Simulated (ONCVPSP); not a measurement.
Pseudopotential generation for At

Astatine (At, Z = 85), core [Kr] 4d10 4f14, reference valence 5s2 5p6 5d10 6s2 6p5, valence charge 25. Computed at this level: ONCV potential, PBEsol, scalar-relativistic, made with ONCVPSP 4.0.1.

Input file:
```
# ATOM AND REFERENCE CONFIGURATION
# atsym  z   nc   nv     iexc    psfile
  At 85.00   10    5  -116133      upf
#
#   n    l    f
    1    0    2.00
    2    0    2.00
    2    1    6.00
    3    0    2.00
    3    1    6.00
    3    2   10.00
    4    0    2.00
    4    1    6.00
    4    2   10.00
    4    3   14.00
    5    0    2.00
    5    1    6.00
    5    2   10.00
    6    0    2.00
    6    1    5.00
#
# PSEUDOPOTENTIAL AND OPTIMIZATION
# lmax
    2
#
#   l,   rc,      ep,       ncon, nbas, qcut
    0    1.40    0.00    4    7    7.90
    1    1.55    0.00    4    8    8.50
    2    1.96    0.00    4    9    7.30
#
# LOCAL POTENTIAL
# lloc, lpopt,  rc(5),   dvloc0
    4    5    1.05    4.00
#
# VANDERBILT-KLEINMAN-BYLANDER PROJECTORs
# l, nproj, debl
    0    2    2.90
    1    3    2.70
    2    1    0.60
#
# MODEL CORE CHARGE
# icmod, fcfact, rcfact
    3    2.75    1.40
#
# LOG DERIVATIVE ANALYSIS
# epsh1, epsh2, depsh
   -8.00    5.00    0.04
#
# OUTPUT GRID
# rlmax, drl
    6.00    0.01
#
# TEST CONFIGURATIONS
# ncnf
    4
# nvcnf
#   n    l    f
    5
    5    0    2.00
    5    1    6.00
    5    2   10.00
    6    0    2.00
    6    1    4.00
#
    5
    5    0    2.00
    5    1    6.00
    5    2   10.00
    6    0    2.00
    6    1    3.00
#
    5
    5    0    2.00
    5    1    6.00
    5    2   10.00
    6    0    2.00
    6    1    2.00
#
    5
    5    0    2.00
    5    1    6.00
    5    2   10.00
    6    0    1.00
    6    1    5.00
#
```

Hardware: 1 CPU thread, shared host.

Launched with:
```bash
oncvpsp.x < At.dat > At.out
```

Log (extracts):
```
ONCVPSP  (Optimized Norm-Conservinng Vanderbilt PSeudopotential)
scalar-relativistic version 4.0.1

#   n    l    f        energy (Ha)
    1    0    2.00    -3.5247221E+03
    2    0    2.00    -6.3900074E+02
    2    1    6.00    -5.4334148E+02
    3    0    2.00    -1.5590120E+02
    3    1    6.00    -1.2877427E+02
    3    2   10.00    -1.0241225E+02
    4    0    2.00    -3.6704663E+01
    4    1    6.00    -2.7823662E+01
    4    2   10.00    -1.7951530E+01
    4    3   14.00    -7.1486725E+00
    5    0    2.00    -6.8545961E+00
    5    1    6.00    -4.2915301E+00
    5    2   10.00    -1.4552240E+00
    6    0    2.00    -7.1423408E-01
    6    1    5.00    -2.4596091E-01

Reference configufation results
  iterations    25
  all-electron total energy (Ha)   -2.28619915D+04

Begin loop to  construct optimized pseudo wave functions
and semi-local pseudopoentials for all angular momenta

Calculating optimized projector #   1

 for l=   0

    Fraction of norm inside rc  0.982071
    Optimizing pswf for qcut=   7.91 a_B^-1,  ecut=  31.25 Ha
    Residual kinetic energy error=  8.92D-05 Ha

    Energy error per electron        Cutoff
         Ha          eV             Ha
         0.01000     0.27211       19.51
         0.00100     0.02721       25.74
         0.00010     0.00272       31.26
         0.00001     0.00027       65.85

Calculating optimized projector #   2

 for l=   0

    Fraction of norm inside rc  0.174705
    Optimizing pswf for qcut=   7.91 a_B^-1,  ecut=  31.25 Ha
    Residual kinetic energy error=  4.48D-04 Ha

    Energy error per electron        Cutoff
         Ha          eV             Ha
         0.01000     0.27211       21.38
         0.00100     0.02721       28.92
         0.00010     0.00272       63.61
         0.00001     0.00027       88.01

   Wellstate for l =  1  n =  8
     eigenvalue =   2.4540
     asymptotic potential =   2.9540
     half-point radius =  3.8564

Calculating optimized projector #   1

 for l=   1

    Fraction of norm inside rc  0.973308
    Optimizing pswf for qcut=   8.49 a_B^-1,  ecut=  36.03 Ha
    Residual kinetic energy error=  4.50D-07 Ha

    Energy error per electron        Cutoff
         Ha          eV             Ha
         0.01000     0.27211       17.80
         0.00100     0.02721       21.97
         0.00010     0.00272       25.25
         0.00001     0.00027       28.31

Calculating optimized projector #   2

 for l=   1

    Fraction of norm inside rc  0.093094
    Optimizing pswf for qcut=   8.49 a_B^-1,  ecut=  36.03 Ha
    Residual kinetic energy error=  7.35D-06 Ha

    Energy error per electron        Cutoff
         Ha          eV             Ha
         0.01000     0.27211       14.42
         0.00100     0.02721       18.44
         0.00010     0.00272       22.50
         0.00001     0.00027       34.70

Calculating optimized projector #   3

 for l=   1

    Fraction of norm inside rc  0.079724
    Optimizing pswf for qcut=   8.49 a_B^-1,  ecut=  36.03 Ha
    Residual kinetic energy error=  2.72D-05 Ha

    Energy error per electron        Cutoff
         Ha          eV             Ha
         0.01000     0.27211       15.40
         0.00100     0.02721       19.24
         0.00010     0.00272       30.96
         0.00001     0.00027       45.65

Calculating optimized projector #   1

 for l=   2

    Fraction of norm inside rc  0.960034
    Optimizing pswf for qcut=   7.30 a_B^-1,  ecut=  26.64 Ha
    Residual kinetic energy error=  2.52D-05 Ha

    Energy error per electron        Cutoff
         Ha          eV             Ha
         0.01000     0.27211       18.82
         0.00100     0.02721       22.11
         0.00010     0.00272       25.10
         0.00001     0.00027       42.43

Construct Vanderbilt / Kleinmman-Bylander projectors

B matrix Hermiticity error, ll=   0
   1   2    2.0187E-03

  Orthonormal projector coefficients  1.4838E+01  2.5631E+00

B matrix Hermiticity error, ll=   1
   1   2    8.3618E-04
   1   3    1.1898E-03
   2   3   -1.8727E-04

  Orthonormal projector coefficients  1.2716E+01  3.2845E+00  7.0020E-01

Model core correction analysis
  based on d2Exc/dn_idn_j

d2excae - all-electron derivatives

   -3.158790D-02   -2.753869D-02   -1.837390D-02   -2.942225D-03
   -1.656479D-03
   -2.753874D-02   -2.694484D-02   -2.107569D-02   -3.869409D-03
   -1.739893D-03
   -1.837397D-02   -2.107572D-02   -2.136591D-02   -8.619075D-03
   -3.655053D-03
   -2.942229D-03   -3.869349D-03   -8.618833D-03   -2.137056D-02
   -1.592518D-02
   -1.656502D-03   -1.739900D-03   -3.655001D-03   -1.592510D-02
   -1.858094D-02

d2excps - pseudofunction derivatives with no core correction

   -5.512477D-02   -3.900902D-02   -1.979612D-02   -6.337817D-03
   -2.844846D-03
   -3.900995D-02   -3.489984D-02   -2.289328D-02   -5.301411D-03
   -2.539146D-03
   -1.979629D-02   -2.289339D-02   -2.374006D-02   -9.063996D-03
   -3.835961D-03
   -6.339460D-03   -5.301413D-03   -9.063762D-03   -2.172833D-02
   -1.607705D-02
   -2.845036D-03   -2.539187D-03   -3.835908D-03   -1.607696D-02
   -1.866827D-02

rms 2nd derivative error    6.094692E-03

rmatch, rhocmatch    0.6727   35.4441

Teter function model core charge with specified parameters

d2excps - pseudofunction derivatives with core correction

   -3.502743D-02   -2.874043D-02   -1.665511D-02   -3.797864D-03
   -1.916233D-03
   -2.874049D-02   -2.773138D-02   -2.031168D-02   -4.222612D-03
   -1.942262D-03
   -1.665512D-02   -2.031165D-02   -2.266692D-02   -8.830183D-03
   -3.647168D-03
   -3.797883D-03   -4.222555D-03   -8.829952D-03   -2.138774D-02
   -1.597031D-02
   -1.916257D-03   -1.942269D-03   -3.647114D-03   -1.597022D-02
   -1.861527D-02

rms 2nd derivative error    1.022382E-03

Pseudoatom total energy -263.287124

Diagnostic tests using Vanderbilt-Kleinman-Bylander pseudopotentials
  1 or more projectors used as specified by nproj input data

   l    rcore       rmatch      e in        delta e   norm test  slope test

   0   1.4040131   1.4466420  -6.8545961   0.0000141   1.0004002   1.0003591
   0   1.4040131   1.4466420  -0.7142341   0.0000108   1.0000890   1.0000635

   1   1.5543071   1.6014993  -4.2915301   0.0000088   1.0003373   1.0003232
   1   1.5543071   1.6014993  -0.2459609   0.0000116   1.0000682   1.0000502
   1   1.5543071   1.6014993   2.4540391   0.0000855   1.0004037   1.0004037

   2   1.9627188   2.0223112  -1.4552240  -0.0000014   0.9999948   1.0000000

 Testing for bound ghosts
   n   l    E NL Schr. Eq   E Basis Diag.   E Cutoff

   1   0       -6.854582       -6.854574     97.29
   2   0       -0.714223       -0.700597     97.29

   2   1       -4.291521       -4.291521    164.83
   3   1       -0.245949       -0.206983    164.83

   3   2       -1.455225       -1.455216     90.08

 Testing for highly-localized positive-energy ghosts
       l    <radius>/rc     E Basis Diag.   E Cutoff

       0        0.862708        7.901158     97.29  WARNING - GHOST(+)

Test configuration 0

   n   l     f        eae           eps        diff
   1   0  2.0000-3524.72213535
   2   0  2.0000 -639.00074439
   2   1  6.0000 -543.34148394
   3   0  2.0000 -155.90119761
   3   1  6.0000 -128.77426620
   3   2 10.0000 -102.41224829
   4   0  2.0000  -36.70466288
   4   1  6.0000  -27.82366219
   4   2 10.0000  -17.95153008
   4   3 14.0000   -7.14867247
   5   0  2.0000   -6.85459609   -6.85458202    1.41D-05
   5   1  6.0000   -4.29153009   -4.29152128    8.81D-06
   5   2 10.0000   -1.45522405   -1.45522540   -1.36D-06
   6   0  2.0000   -0.71423408   -0.71422324    1.08D-05
   6   1  5.0000   -0.24596091   -0.24594929    1.16D-05

    Total energies and differences
      AE_ref= -2.28619915D+04  AE_tst= -2.28619915D+04  dif=  0.00D+00
      PS_ref= -2.63287124D+02  PS_tst= -2.63287124D+02  dif=  1.07D-11
      PSP excitation error= -1.07D-11

Test configuration 1

   n   l     f        eae           eps        diff
   1   0  2.0000-3525.05645504
   2   0  2.0000 -639.33403153
   2   1  6.0000 -543.67485545
   3   0  2.0000 -156.23406634
   3   1  6.0000 -129.10714042
   3   2 10.0000 -102.74510559
   4   0  2.0000  -37.03721858
   4   1  6.0000  -28.15617840
   4   2 10.0000  -18.28399340
   4   3 14.0000   -7.48107845
   5   0  2.0000   -7.18604563   -7.18677249   -7.27D-04
   5   1  6.0000   -4.62269898   -4.62313060   -4.32D-04
   5   2 10.0000   -1.78494002   -1.78497262   -3.26D-05
   6   0  2.0000   -1.02701380   -1.02702752   -1.37D-05
   6   1  4.0000   -0.53331150   -0.53330644    5.07D-06

    Total energies and differences
      AE_ref= -2.28619915D+04  AE_tst= -2.28616049D+04  dif=  3.87D-01
      PS_ref= -2.63287124D+02  PS_tst= -2.62900350D+02  dif=  3.87D-01
      PSP excitation error= -1.79D-04

Test configuration 2

   n   l     f        eae           eps        diff
   1   0  2.0000-3525.43579402
   2   0  2.0000 -639.71147259
   2   1  6.0000 -544.05244467
   3   0  2.0000 -156.61069991
   3   1  6.0000 -129.48378170
   3   2 10.0000 -103.12172521
   4   0  2.0000  -37.41321518
   4   1  6.0000  -28.53209197
   4   2 10.0000  -18.65980205
   4   3 14.0000   -7.85677438
   5   0  2.0000   -7.55980907   -7.56197021   -2.16D-03
   5   1  6.0000   -4.99584070   -4.99710839   -1.27D-03
   5   2 10.0000   -2.15533351   -2.15540156   -6.81D-05
   6   0  2.0000   -1.37216931   -1.37227138   -1.02D-04
   6   1  3.0000   -0.85022248   -0.85025619   -3.37D-05

    Total energies and differences
      AE_ref= -2.28619915D+04  AE_tst= -2.28609156D+04  dif=  1.08D+00
      PS_ref= -2.63287124D+02  PS_tst= -2.62210704D+02  dif=  1.08D+00
      PSP excitation error= -5.36D-04

Test configuration 3

   n   l     f        eae           eps        diff
   1   0  2.0000-3525.85280069
   2   0  2.0000 -640.12562685
   2   1  6.0000 -544.46681696
   3   0  2.0000 -157.02360211
   3   1  6.0000 -129.89669355
   3   2 10.0000 -103.53461309
   4   0  2.0000  -37.82510325
   4   1  6.0000  -28.94384619
   4   2 10.0000  -19.07139203
   4   3 14.0000   -8.26818877
   5   0  2.0000   -7.96817017   -7.97255997   -4.39D-03
   5   1  6.0000   -5.40317430   -5.40573841   -2.56D-03
   5   2 10.0000   -2.55847250   -2.55859490   -1.22D-04
   6   0  2.0000   -1.74204261   -1.74234107   -2.98D-04
   6   1  2.0000   -1.18981852   -1.18995691   -1.38D-04

    Total energies and differences
      AE_ref= -2.28619915D+04  AE_tst= -2.28598978D+04  dif=  2.09D+00
      PS_ref= -2.63287124D+02  PS_tst= -2.61192274D+02  dif=  2.09D+00
      PSP excitation error= -1.14D-03

Test configuration 4

   n   l     f        eae           eps        diff
   1   0  2.0000-3525.12249787
   2   0  2.0000 -639.39898697
   2   1  6.0000 -543.73963995
   3   0  2.0000 -156.29959315
   3   1  6.0000 -129.17263863
   3   2 10.0000 -102.81053181
   4   0  2.0000  -37.10280582
   4   1  6.0000  -28.22168285
   4   2 10.0000  -18.34939678
   4   3 14.0000   -7.54644457
   5   0  2.0000   -7.25020038   -7.25369091   -3.49D-03
   5   1  6.0000   -4.68590782   -4.68735710   -1.45D-03
   5   2 10.0000   -1.84366109   -1.84347595    1.85D-04
   6   0  1.0000   -1.06386965   -1.06426275   -3.93D-04
   6   1  5.0000   -0.55960758   -0.55964594   -3.84D-05

    Total energies and differences
      AE_ref= -2.28619915D+04  AE_tst= -2.28611060D+04  dif=  8.86D-01
      PS_ref= -2.63287124D+02  PS_tst= -2.62401148D+02  dif=  8.86D-01
      PSP excitation error= -4.44D-04
```

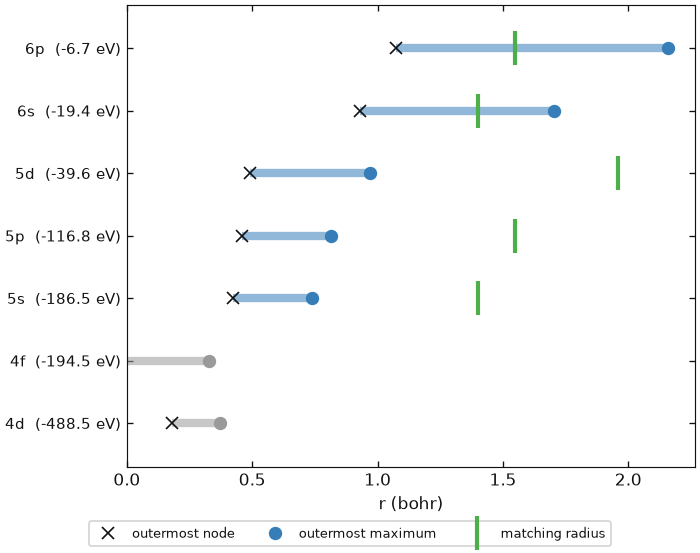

Figure 1. Outer shells of the all-electron reference atom: each bar runs from the outermost node (or the nucleus) to the outermost maximum of u(r); the tick is the radius chosen for the pseudo-wave. Shells without a tick have no pseudo-wave of their own. Levels, nodes and maxima are from ld1.x, scalar-relativistic.

- Radii against the shells: 5s: 1.40 bohr, outside the maximum; 5p: 1.55 bohr, outside the maximum; 5d: 1.96 bohr, outside the maximum; 6s: 1.40 bohr, between node and maximum; 6p: 1.55 bohr, between node and maximum.

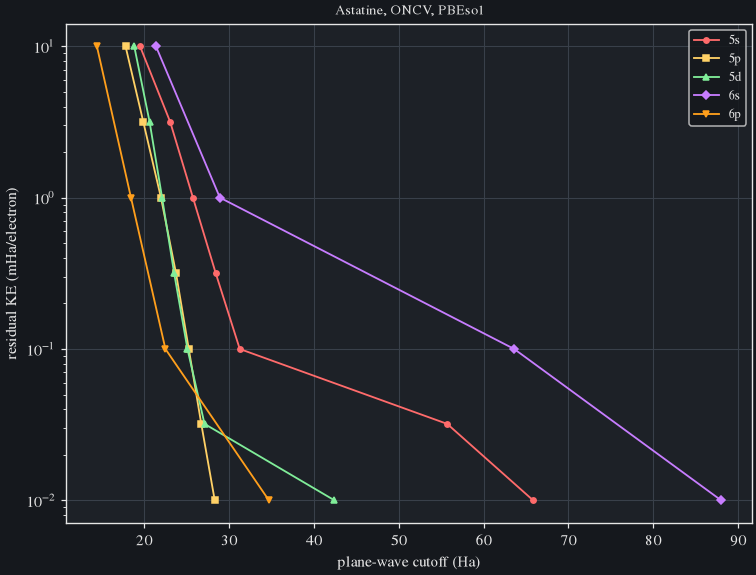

Figure 2. Residual kinetic energy of the pseudo-waves (the first of each channel, and further valence shells) beyond the plane-wave cutoff, as the generator prints it.

- Cutoffs for 1 mHa per electron: 6s: 29 Ha; 5s: 26 Ha; 5d: 22 Ha; 5p: 22 Ha; 6p: 18 Ha.
- Cutoffs for the occupied states: 29 Ha for 1 mHa and 64 Ha for 0.1 mHa per electron. The first is set by 6s.

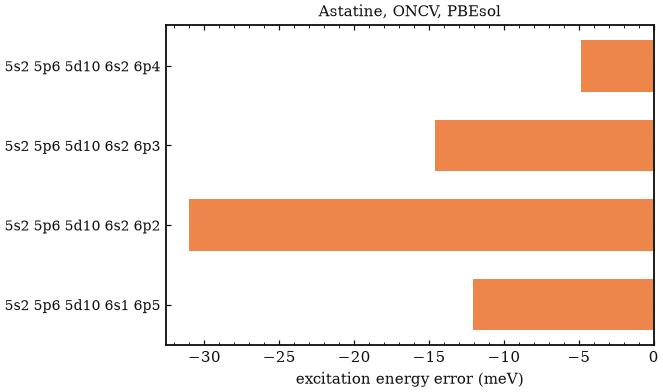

Figure 3. Errors, all-electron minus pseudo, of the energies of valence configurations relative to the unpolarised reference 5s2 5p6 5d10 6s2 6p5.

- Worst configuration: 5s2 5p6 5d10 6s2 6p2 (charge +3): the error is -31 meV on an all-electron energy of +56.97 eV relative to the reference, or 0.054 %.
- Configurations within 10 meV and within 50 meV: 1 and 4 of 4.
- Errors in meV: 5s2 5p6 5d10 6s2 6p4: -4.9; 5s2 5p6 5d10 6s2 6p3: -15; 5s2 5p6 5d10 6s2 6p2: -31; 5s2 5p6 5d10 6s1 6p5: -12.

Summary:

- outcome: generated
- cutoffs needed: 29 Ha and 64 Ha (the cutoffs at which the residual kinetic energy of the hardest occupied pseudo-wave falls to 1 and 0.1 mHa per electron)
- ghost test: no bound ghost flagged; GHOST(+) flagged for s at 215.0 eV
- largest excitation error: -31 meV (all-electron minus pseudo) for 5s2 5p6 5d10 6s2 6p2, out of 4 test configurations
- rms error of d²Exc/dni dnj: 6.09 mHa without and 1.02 mHa with the model core
- range over which the phases arctan(r R′/R) at the test radius agree within 0.05 rad (a looser test near the poles than one of phase shifts): s: over the whole range computed; p: over the whole range computed; d: up to about 0.4 Ha; f: not judged, local potential alone
- wall time: 4.9 s
